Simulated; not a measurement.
# Ga2Ge: a trial structure relaxed

Aim: relax Ga2Ge from this start, MoSi2 (C11b) type (I4/mmm, No. 139), and see where it ends.

Program: an electronic-structure code. Level of theory: DFT PBE, scalar-relativistic, plane waves, PAW. These are calculated values, not measurements.

### Step 1. Starting point

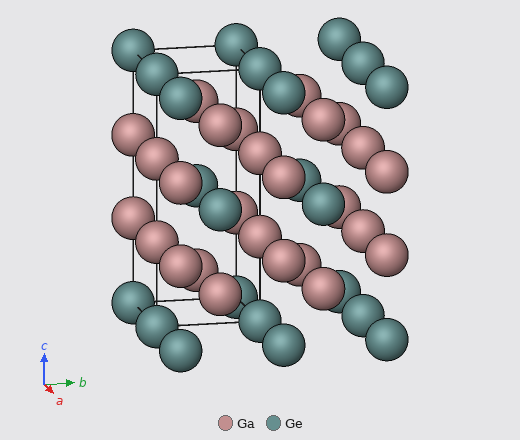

The starting structure, seen slightly off an axis (gallium pink, germanium teal). 2×2×1 cells are drawn. Atoms on the faces are drawn again on the opposite ones. The cell drawn here is the conventional one.

As a file:

```xyz
3
Lattice="-1.7324 1.7324 4.2497 1.7324 -1.7324 4.2497 1.7324 1.7324 -4.2497" Properties=species:S:1:pos:R:3 pbc="T T T"
Ga    0.0000    0.0000    5.6521
Ga    0.0000    0.0000    2.8473
Ge    0.0000    0.0000    0.0000
```

### Step 2. Probe: one point at the start

Input file input.yaml:

```yaml
crystal:
  lattice:
    - [-1.7323592667, 1.7323592667, 4.2496938261]
    - [1.7323592667, -1.7323592667, 4.2496938261]
    - [1.7323592667, 1.7323592667, -4.2496938261]
  atoms:
    - { symbol: Ga, position: [0.665, 0.665, 0.0] }
    - { symbol: Ga, position: [0.335, 0.335, 0.0] }
    - { symbol: Ge, position: [0.0, 0.0, 0.0] }
basis:
  ecutwfc: 420
kpoints:
  mp_grid: { grid: [8, 8, 8] }
hamiltonian:
  xc: pbe
scf:
  occupations: { method: gaussian, width: 0.1 }
  lower_state_search: "off"
output:
  forces: true
  stress: true
  eigenvalues: true
```

On the command line:

```
> dft run input.yaml --threads 1 --pin off --max-ram 2560MiB --backend cpu --events-out ev --progress --plain --runs-dir out
```

The program printed, cut to the lines that bear on the results:

```text
Warning: RAYON_NUM_THREADS=1 ignored (pool sized by the plan → 1); use --threads N
[...]
Pseudopotentials: kind: paw
Pseudopotential: Ga, paw, valence charge 13, recommended cutoff 420 eV (normal), Ga.paw
Pseudopotential: Ge, paw, valence charge 14, recommended cutoff 420 eV (normal), Ge.paw
Functional definition: PBE
[...]
Crystal: 3 atoms, lattice volume = 51.014 Å³
Basis set: ecut = 420 eV, 1015 PW (Γ), FFT grids on a1+a3, a2+a3, a3, exchange–correlation on 48×48×72 points (8 copies of the dense FFT grid, shifted against one another)
Bands: 24, of which v1, the nominal top of the filled ones, is band 20 counted from 1 (19 counted from 0)
Symmetry: 16 space group operations
Space group: I4/mmm (ITA 139), of the structure as read, at distance tolerance 3.7e-5 Å
k-points: 59 of 512
[...]
SCF iter   1: F=—  HF=-11860.453135 eV  |F-HF|=—  |Δ(HF+E_count)|=         —  Δρ=1.18e-3  dr2=4.84e-4  ethr=1.77e-3  ⟨swp⟩=5.3  Hψ=5367  notcnv=0
[...]
SCF iter   7: F=-11860.452311 eV  HF=-11860.452311 eV  |F-HF|=2.76e-8  |Δ(HF+E_count)|=   8.46e-8  Δρ=7.05e-6  dr2=1.66e-8  ethr=2.25e-10  ⟨swp⟩=4.0  Hψ=5134  notcnv=0
[...]
SCF converged after 7 iterations
Free energy (F): -11860.452311 eV
[...]
E sigma→0 (E₀):  -11860.448452 eV
Entropy (-TS):   -0.007717 eV (-2.572 meV/atom)
Fermi energy:    11.715359 eV
[...]
--- Forces (eV/Å), atoms counted from 1 ---
  atom   1  Ga     0.00000000    -0.00000000     0.03804578
  atom   2  Ga     0.00000000    -0.00000000    -0.03804578
  atom   3  Ge    -0.00000000     0.00000000     0.00000000
[...]
--- Stress (GPa, compression-positive) ---
        7.795499      -0.000000       0.000000
       -0.000000       7.795499       0.000000
        0.000000      -0.000000      10.115428
  P = ⅓ Tr σ = 8.5688 GPa (85.688 kbar)
--- Band table (eV; the first three rows and the last of 59) ---
  k-point 0: bands = ["-13.0195", "-13.0126", "-13.0062", "-13.0062", "-12.9980", "-3.3403", "-3.3004", "-3.2638", "-3.2575", "-3.2273", "-3.2273", "-3.1873", "-3.1873", "-3.1601", "-3.0738", "-1.0623", "7.3540", "7.8579", "12.5797", "12.6018", "12.6018", "13.6181", "13.9146", "13.9146"]
[...]
```

Run time: 4.2 s. Hardware: 1 thread of Arm Neoverse V2, shared host; peak memory 0.34 GiB.

The probe gives pressure 8.6 GPa, largest force 0.04 eV/Å, gap on this mesh none (metal). With stress or forces this large, a rough relaxation on a coarse mesh goes ahead of the careful one.

### Step 3. Coarse relaxation

Edit input.yaml of step 2 so:

```diff
@@ -22 +22,6 @@
   eigenvalues: true
+relax:
+  adjacent_minimum: "off"
+  f_tol: 0.04
+  max_steps: 70
+  cell: { stress_tol: 0.4 }
```

On the command line:

```
> dft run input.yaml --threads 1 --pin off --max-ram 2560MiB --backend cpu --events-out ev --progress --plain --runs-dir out
```

The program printed:

```text
Warning: RAYON_NUM_THREADS=1 ignored (pool sized by the plan → 1); use --threads N
basis.fft_grid_basis auto: the FFT boxes are laid along the combinations [[1, 0, 1], [0, 1, 1], [0, 0, 1]] of the cell's own vectors, 3.465, 3.465 and 4.905 Å long. The dense box has 24×24×36 points. Along the cell's own vectors, as sized, it would have 36×36×36, 2.25 times as many. Of the 16 symmetry operations that the crystal satisfies within crystal.symmetry.tolerance (time reversal apart; of a slab, those that keep its plane) the dense box along the cell's own vectors carries 16, and the one as laid loses 12 of those. basis.fft_grid_basis: typed keeps the cell's own vectors: state it where this run's energies or levels are differenced outside the engine with another run's, or held beside a run that keeps those vectors.
Engine: dft, aarch64-unknown-linux-gnu
[... 4 set-up lines as earlier in the session ...]
  parameter kappa = 0.804
  parameter beta = 0.06672455060314922
  exchange = pbe_x(kappa = kappa, mu = beta*pi^2/3)
  correlation = pbe_c(beta = beta)
Crystal: 3 atoms, lattice volume = 51.014 Å³
Basis set: ecut = 420 eV, 1015 PW (Γ), FFT grids on a1+a3, a2+a3, a3, exchange–correlation on 48×48×72 points (8 copies of the dense FFT grid, shifted against one another)
Bands: 24, of which v1, the nominal top of the filled ones, is band 20 counted from 1 (19 counted from 0)
[... 2 set-up lines as earlier in the session ...]
k-points: 59 of 512
Non-local potential: Ga, projectors of the file, l = 0: 2, l = 1: 2, l = 2: 3, l = 3: 1
Non-local potential: Ge, projectors of the file, l = 0: 2, l = 1: 2, l = 2: 3, l = 3: 1
PAW form: soft (Blöchl's): semilocal exchange-correlation on the pseudo side does not see the compensation charge
PAW one-centre angular grid: Ga, 590 points (default); XC on 64 Gauss nodes
PAW one-centre angular grid: Ge, 590 points (default); XC on 64 Gauss nodes
Initial density: superposition of atomic densities (neutral atoms: chi_scale 0, normalization atom), corrected by the library's trained network
Initial wavefunctions: pseudopotential atomic-orbital guess
Functional: x = pbe(κ = 0.804, μ = 0.2195149727645171), c = pbe(β = 0.06672455060314922)
SCF iter   1: F=—  HF=-11860.453135 eV  |F-HF|=—  |Δ(HF+E_count)|=         —  Δρ=1.18e-3  dr2=4.84e-4  ethr=1.77e-3  ⟨swp⟩=5.3  Hψ=5367  notcnv=0
preconditioner: auto → Kerker (q_TF=auto, 2.620 Å⁻¹)  [metal: Δε(μ)=0.032 eV  Ē_g=18.105 eV  σ=0.100 eV  W_gap=0.18  n_scr=14 (ndim 8)  ℏωp=32.9 eV  f_vac=0.000  D(μ)=1.54/eV (n_scr^D=10)]
SCF iter   2: F=—  HF=-11860.452300 eV  |F-HF|=—  |Δ(HF+E_count)|=   8.35e-4  Δρ=7.45e-4  dr2=2.39e-4  ethr=1.21e-6  ⟨swp⟩=2.0  Hψ=2690  notcnv=0
SCF iter   3: F=—  HF=-11860.452336 eV  |F-HF|=—  |Δ(HF+E_count)|=   3.59e-5  Δρ=3.55e-4  dr2=6.14e-5  ethr=5.98e-7  ⟨swp⟩=2.0  Hψ=2189  notcnv=0
SCF iter   4: F=—  HF=-11860.452312 eV  |F-HF|=—  |Δ(HF+E_count)|=   2.43e-5  Δρ=1.04e-4  dr2=2.57e-6  ethr=1.54e-7  ⟨swp⟩=2.0  Hψ=1681  notcnv=0
SCF iter   5: F=—  HF=-11860.452310 eV  |F-HF|=—  |Δ(HF+E_count)|=   1.38e-6  Δρ=3.69e-5  dr2=3.25e-7  ethr=6.42e-9  ⟨swp⟩=2.1  Hψ=2476  notcnv=0
SCF iter   6: F=—  HF=-11860.452311 eV  |F-HF|=—  |Δ(HF+E_count)|=   2.10e-7  Δρ=1.93e-5  dr2=9.00e-8  ethr=2.50e-10  ⟨swp⟩=4.9  Hψ=5487  notcnv=0
SCF iter   7: F=-11860.452311 eV  HF=-11860.452311 eV  |F-HF|=2.76e-8  |Δ(HF+E_count)|=   8.46e-8  Δρ=7.05e-6  dr2=1.66e-8  ethr=2.25e-10  ⟨swp⟩=4.0  Hψ=5134  notcnv=0
SCF 1 converged in 7 iterations: F = -11860.452311 eV  dr2 = 1.66e-8
relax step   1: F+E_penalty+E_count = -11860.45231054 eV  Δ(F+E_penalty+E_count) = +0.000e0 eV  max|allowed force component| = 3.805e-2 eV/Å  Δτ_max = 0.0000 Å  P = +8.569 GPa  Ω = 51.014 Å³  (7 SCF iters, dr2 threshold 1.00e-7 eV, accepted)
Crystal: 3 atoms, lattice volume = 58.355 Å³
Basis set: ecut = 420 eV, 1123 PW (Γ), FFT grids on a1+a3, a2+a3, a3, exchange–correlation on 48×48×72 points (8 copies of the dense FFT grid, shifted against one another)
Initial density: handed on by an earlier stage of this run
Initial wavefunctions: those handed on with the density
iter 1 solved again at ethr=1.60e-5 eV; its pass at ethr=3.10e-3 eV (dr2=6.41e-3 eV) is discarded
SCF iter   1: F=—  HF=-11860.606177 eV  |F-HF|=—  |Δ(HF+E_count)|=         —  Δρ=3.45e-3  dr2=6.51e-3  ethr=1.60e-5  ⟨swp⟩=2.0  Hψ=9388  notcnv=0
preconditioner: auto → Kerker (q_TF=auto, 2.562 Å⁻¹)  [metal: Δε(μ)=0.096 eV  Ē_g=17.695 eV  σ=0.100 eV  W_gap=0.50  n_scr=14 (ndim 8)  ℏωp=30.7 eV  f_vac=0.000  D(μ)=1.46/eV (n_scr^D=10)]
SCF iter   2: F=—  HF=-11860.605039 eV  |F-HF|=—  |Δ(HF+E_count)|=   1.14e-3  Δρ=2.27e-3  dr2=2.53e-3  ethr=1.60e-5  ⟨swp⟩=2.0  Hψ=2253  notcnv=0
preconditioner: auto → none  [insulator: Δε(μ)=0.097 eV  Ē_g=17.659 eV  σ=0.100 eV  W_gap=0.50  n_scr=14 (ndim 8)  ℏωp=30.7 eV  f_vac=0.000  D(μ)=1.47/eV (n_scr^D=10)  ε∞_Penn≈4.0]
SCF iter   3: F=—  HF=-11860.604657 eV  |F-HF|=—  |Δ(HF+E_count)|=   3.82e-4  Δρ=6.30e-4  dr2=2.25e-4  ethr=6.32e-6  ⟨swp⟩=2.0  Hψ=2277  notcnv=0
SCF iter   4: F=—  HF=-11860.604474 eV  |F-HF|=—  |Δ(HF+E_count)|=   1.84e-4  Δρ=1.41e-4  dr2=1.72e-5  ethr=5.62e-7  ⟨swp⟩=2.9  Hψ=3139  notcnv=0
SCF iter   5: F=—  HF=-11860.604482 eV  |F-HF|=—  |Δ(HF+E_count)|=   7.80e-6  Δρ=7.08e-5  dr2=2.90e-6  ethr=4.29e-8  ⟨swp⟩=2.0  Hψ=2596  notcnv=0
SCF iter   6: F=—  HF=-11860.604483 eV  |F-HF|=—  |Δ(HF+E_count)|=   1.39e-6  Δρ=2.31e-5  dr2=3.81e-7  ethr=7.26e-9  ⟨swp⟩=2.3  Hψ=2383  notcnv=0
SCF iter   7: F=-11860.604483 eV  HF=-11860.604483 eV  |F-HF|=5.40e-8  |Δ(HF+E_count)|=   7.33e-8  Δρ=9.98e-6  dr2=4.57e-8  ethr=7.50e-10  ⟨swp⟩=5.9  Hψ=6916  notcnv=0
SCF 2 converged in 7 iterations: F = -11860.604483 eV  dr2 = 4.57e-8
relax step   2: F+E_penalty+E_count = -11860.60448296 eV  Δ(F+E_penalty+E_count) = -1.522e-1 eV  max|allowed force component| = 2.020e-4 eV/Å  Δτ_max = 0.0027 Å  P = -0.749 GPa  Ω = 58.355 Å³  energy of the carried Pulay correction = -2.407e-3 eV  (7 SCF iters, dr2 threshold 3.00e-7 eV, accepted)
Crystal: 3 atoms, lattice volume = 57.652 Å³
Basis set: ecut = 420 eV, 1091 PW (Γ), FFT grids on a1+a3, a2+a3, a3, exchange–correlation on 48×48×72 points (8 copies of the dense FFT grid, shifted against one another)
iter 1 solved again at ethr=1.67e-7 eV; its pass at ethr=3.10e-3 eV (dr2=6.68e-5 eV) is discarded
SCF iter   1: F=—  HF=-11860.608330 eV  |F-HF|=—  |Δ(HF+E_count)|=         —  Δρ=3.41e-4  dr2=8.01e-5  ethr=1.67e-7  ⟨swp⟩=3.1  Hψ=8677  notcnv=0
preconditioner: auto → Kerker (q_TF=auto, 2.567 Å⁻¹)  [metal: Δε(μ)=0.047 eV  Ē_g=17.654 eV  σ=0.100 eV  W_gap=0.25  n_scr=14 (ndim 8)  ℏωp=30.9 eV  f_vac=0.000  D(μ)=1.47/eV (n_scr^D=10)]
SCF iter   2: F=—  HF=-11860.608322 eV  |F-HF|=—  |Δ(HF+E_count)|=   7.63e-6  Δρ=2.29e-4  dr2=3.73e-5  ethr=1.67e-7  ⟨swp⟩=1.0  Hψ=1418  notcnv=0
SCF iter   3: F=—  HF=-11860.608315 eV  |F-HF|=—  |Δ(HF+E_count)|=   7.51e-6  Δρ=5.87e-5  dr2=1.74e-6  ethr=9.33e-8  ⟨swp⟩=2.0  Hψ=2276  notcnv=0
SCF iter   4: F=-11860.608313 eV  HF=-11860.608313 eV  |F-HF|=4.33e-8  |Δ(HF+E_count)|=   1.62e-6  Δρ=2.49e-5  dr2=2.45e-7  ethr=7.50e-10  ⟨swp⟩=7.0  Hψ=7364  notcnv=0
SCF 3 converged in 4 iterations: F = -11860.608313 eV  dr2 = 2.45e-7
relax step   3: F+E_penalty+E_count = -11860.60831314 eV  Δ(F+E_penalty+E_count) = -3.830e-3 eV  max|allowed force component| = 7.953e-4 eV/Å  Δτ_max = 0.0007 Å  P = -0.163 GPa  Ω = 57.652 Å³  energy of the carried Pulay correction = -2.190e-3 eV  (4 SCF iters, dr2 threshold 3.00e-7 eV, accepted)
Basis set: ecut = 420 eV, 1091 PW (Γ), FFT grids on a1+a3, a2+a3, a3, exchange–correlation on 50×50×72 points (8 copies of the dense FFT grid, shifted against one another)
Initial wavefunctions: pseudopotential atomic-orbital guess (no wavefunctions were taken with the density)
iter 1 solved again at ethr=2.86e-7 eV; its pass at ethr=3.10e-3 eV (dr2=1.14e-4 eV) is discarded
SCF iter   1: F=—  HF=-11860.597632 eV  |F-HF|=—  |Δ(HF+E_count)|=         —  Δρ=2.21e-3  dr2=6.40e-5  ethr=2.86e-7  ⟨swp⟩=2.7  Hψ=8582  notcnv=0
preconditioner: auto → Kerker (q_TF=auto, 2.567 Å⁻¹)  [metal: Δε(μ)=0.051 eV  Ē_g=17.660 eV  σ=0.100 eV  W_gap=0.27  n_scr=14 (ndim 8)  ℏωp=30.9 eV  f_vac=0.000  D(μ)=1.47/eV (n_scr^D=10)]
SCF iter   2: F=—  HF=-11860.607529 eV  |F-HF|=—  |Δ(HF+E_count)|=   9.90e-3  Δρ=1.12e-3  dr2=1.77e-5  ethr=1.60e-7  ⟨swp⟩=2.0  Hψ=1706  notcnv=0
SCF iter   3: F=—  HF=-11860.610767 eV  |F-HF|=—  |Δ(HF+E_count)|=   3.24e-3  Δρ=5.65e-5  dr2=2.46e-7  ethr=4.42e-8  ⟨swp⟩=2.8  Hψ=2283  notcnv=0
SCF iter   4: F=—  HF=-11860.610775 eV  |F-HF|=—  |Δ(HF+E_count)|=   7.52e-6  Δρ=1.55e-5  dr2=8.55e-8  ethr=6.15e-10  ⟨swp⟩=2.1  Hψ=2601  notcnv=0
SCF iter   5: F=—  HF=-11860.610775 eV  |F-HF|=—  |Δ(HF+E_count)|=   1.02e-7  Δρ=5.04e-6  dr2=1.84e-8  ethr=2.14e-10  ⟨swp⟩=2.0  Hψ=2020  notcnv=0
SCF iter   6: F=—  HF=-11860.610775 eV  |F-HF|=—  |Δ(HF+E_count)|=   1.69e-9  Δρ=2.16e-6  dr2=3.22e-9  ethr=4.60e-11  ⟨swp⟩=2.0  Hψ=2592  notcnv=0
SCF iter   7: F=-11860.610775 eV  HF=-11860.610775 eV  |F-HF|=2.91e-10  |Δ(HF+E_count)|=  6.91e-10  Δρ=8.92e-7  dr2=4.15e-10  ethr=4.80e-12  ⟨swp⟩=4.0  Hψ=5151  notcnv=0
SCF 4 converged in 7 iterations: F = -11860.610775 eV  dr2 = 4.15e-10
relax step   4: F+E_penalty+E_count = -11860.61077481 eV  Δ(F+E_penalty+E_count) = -2.462e-3 eV  max|allowed force component| = 6.032e-4 eV/Å  Δτ_max = 0.0000 Å  P = -0.133 GPa  Ω = 57.652 Å³  stress off target by 3.75e-1 GPa  SCF on the basis re-selected at this cell (its energy is not comparable with the rows above)  (7 SCF iters)
basis re-selected at this cell: Δ(F+E_penalty+E_count) = -2.462e-3 eV, ΔP = +0.029 GPa vs the last step (what re-selecting the basis moved, of the pressure what is left beyond the Pulay correction that the steps carried, after the strain that the cell walked since its last selection, with what the two solves' SCF thresholds leave and, on support functions, any second-order correction that the steps lacked; it is no measure of the basis error at this ecutwfc). The dense FFT grid was sized anew with the basis: this SCF ran on 25×25×36 points, the steps before it on 24×24×36, so part of this shift can come from that change (see relax.cell in the input reference). This SCF's stress stands 3.75e-1 GPa from its target on what of the cell is left free (relax.cell.stress_tol is 4.00e-1 GPa) and its largest allowed force component is 6.03e-4 eV/Å (relax.f_tol is 4.00e-2 eV/Å): within both
SCF converged after 7 iterations
Free energy (F): -11860.610775 eV
Harris-Foulkes:  -11860.610775 eV  (|F-HF|=2.91e-10)
Internal energy: -11860.603425 eV  (E = F + TS)
E sigma→0 (E₀):  -11860.607100 eV
Entropy (-TS):   -0.007350 eV (-2.450 meV/atom)
Fermi energy:    9.894425 eV
--- Per-component energies (eV) ---
  E_band       = -193.655018
  E_kinetic    = 338.876918
  E_local      = -5747.174206  (includes V_loc(G=0)·N_el)
  E_nonlocal   = 1259.514483
  E_hartree    = 2626.530574
  E_xc         = -214.105870
  E_vxc        = -180.403771  (∫ρ·V_xc dr)
  E_paw        = -5987.276420  (= ΣΔE_a)
  E_vpaw       = -1117.531107  (= ΣTr[D̂ρ^β])
  E_aug_tail   = 0.000116  (compensation charges beyond the density's cutoff)
  E_ewald      = -4136.969020
  E_smearing   = -0.007350  (= −TS)
  E_closure    = 0.000000  (closes the sum)
  Σ components = -11860.610775   (vs F -11860.610775, Δ=0.00e0)
--- Forces (eV/Å), atoms counted from 1 ---
  atom   1  Ga    -0.00000000    -0.00000000    -0.00060322
  atom   2  Ga     0.00000000     0.00000000     0.00060322
  atom   3  Ge    -0.00000000     0.00000000     0.00000000
  max |Σ_I F_I| component: 3.47e-18 eV/Å
--- Stress (GPa, compression-positive) ---
       -0.374761       0.000000      -0.000000
        0.000000      -0.374761      -0.000000
        0.000000       0.000000       0.349771
  P = ⅓ Tr σ = -0.1333 GPa (-1.333 kbar)
--- Band table (eV; the first three rows and the last of 59) ---
  k-point 0: bands = ["-14.7595", "-14.7584", "-14.7520", "-14.7520", "-14.7502", "-4.9761", "-4.9503", "-4.9112", "-4.9068", "-4.8971", "-4.8971", "-4.8576", "-4.8576", "-4.8489", "-4.7861", "-1.8602", "5.5136", "6.2207", "10.5426", "10.8135", "10.8135", "11.3204", "12.1291", "12.1291"]
  k-point 1: bands = ["-14.7570", "-14.7560", "-14.7529", "-14.7528", "-14.7518", "-4.9761", "-4.9620", "-4.9187", "-4.9161", "-4.8954", "-4.8800", "-4.8751", "-4.8485", "-4.8316", "-4.7800", "-1.5026", "5.6756", "6.5788", "8.4456", "9.1524", "9.7709", "10.9238", "13.6954", "14.9299"]
  k-point 2: bands = ["-14.7559", "-14.7547", "-14.7546", "-14.7536", "-14.7474", "-5.0205", "-4.9380", "-4.9182", "-4.9133", "-4.8858", "-4.8800", "-4.8682", "-4.8630", "-4.8213", "-4.7691", "-0.4344", "5.3972", "7.3007", "7.7055", "8.0713", "8.2740", "9.2953", "11.8151", "16.7451"]
  k-point 58: bands = ["-14.7596", "-14.7583", "-14.7519", "-14.7519", "-14.7501", "-5.0169", "-4.9865", "-4.9481", "-4.9481", "-4.9448", "-4.8392", "-4.7983", "-4.7983", "-4.7916", "-4.7897", "-0.5305", "0.8131", "8.6611", "9.3620", "9.3620", "13.8822", "14.1767", "16.3116", "16.3350"]
--- Relaxed structure (3 steps of the walk, 3 accepted, 1 SCFs on fresh bases) ---
  F+E_penalty+E_count = -11860.61077481 eV   max|allowed force component| = 6.032e-4 eV/Å   (the final SCF, on the basis selected at the relaxed cell)
  cell:  # Å, volume = 57.6522 Å³
    - [-1.796957484230545, 1.796957484230545, 4.463550710671598]
    - [1.796957484230545, -1.796957484230545, 4.463550710671598]
    - [1.796957484230545, 1.796957484230545, -4.463550710671598]
  atoms:
    - { symbol: Ga, position: [0.66476440419638, 0.66476440419638, -2.349585604538017e-34] }
    - { symbol: Ga, position: [0.33523559580361983, 0.33523559580361983, -1.0809508110902204e-34] }
    - { symbol: Ge, position: [2.510188569799462e-34, 2.41754372117173e-34, -2.0845090941239615e-35] }
```

Run time: 17 s. Hardware: 1 thread of Arm Neoverse V2, shared host; peak memory 0.37 GiB.

Step by step:

| step | E - E(step 1) (eV/cell) | largest force component (eV/Å) | pressure (GPa) | volume (Å³) |
| --- | --- | --- | --- | --- |
| 1 | 0.0000 | 0.0380 | 8.57 | 51.01 |
| 2 | -0.1522 | 0.0002 | -0.75 | 58.36 |
| 3 | -0.1560 | 0.0008 | -0.16 | 57.65 |
| 4 | -0.1585 | 0.0006 | -0.13 | 57.65 |

Step 1 is the start. Step 4 repeats the geometry before it on a plane-wave basis chosen anew for that cell, so its energy need not be comparable with the rows above.

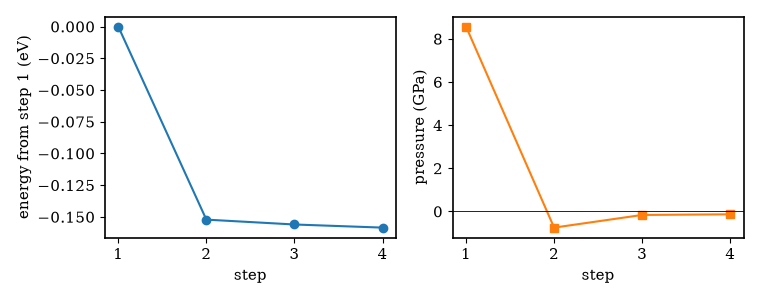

Energy and pressure along the relaxation.

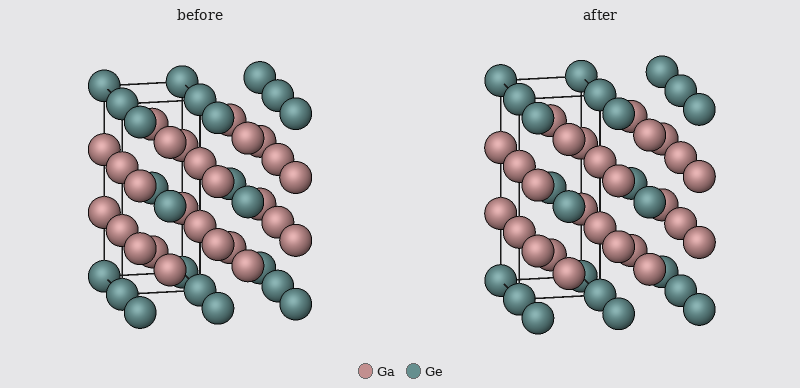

The structure before (left) and after (right) the relaxation, drawn at the same scale.

Lengths and angles in the start's conventional setting:

|  | before | after | change |
| --- | --- | --- | --- |
| a (Å) | 3.465 | 3.594 | +3.7 % |
| b (Å) | 3.465 | 3.594 | +3.7 % |
| c (Å) | 8.499 | 8.927 | +5.0 % |
| volume (Å³/atom) | 17.00 | 19.22 | +13.0 % |
| shortest distance (Å) | 2.805 | 2.936 | +4.7 % |
| space group (0.01 Å) | I4/mmm | I4/mmm | same |

The run keeps the 16 symmetry operations of the start, so it could not have lowered the symmetry.

(Continued in part 2 of 2.)
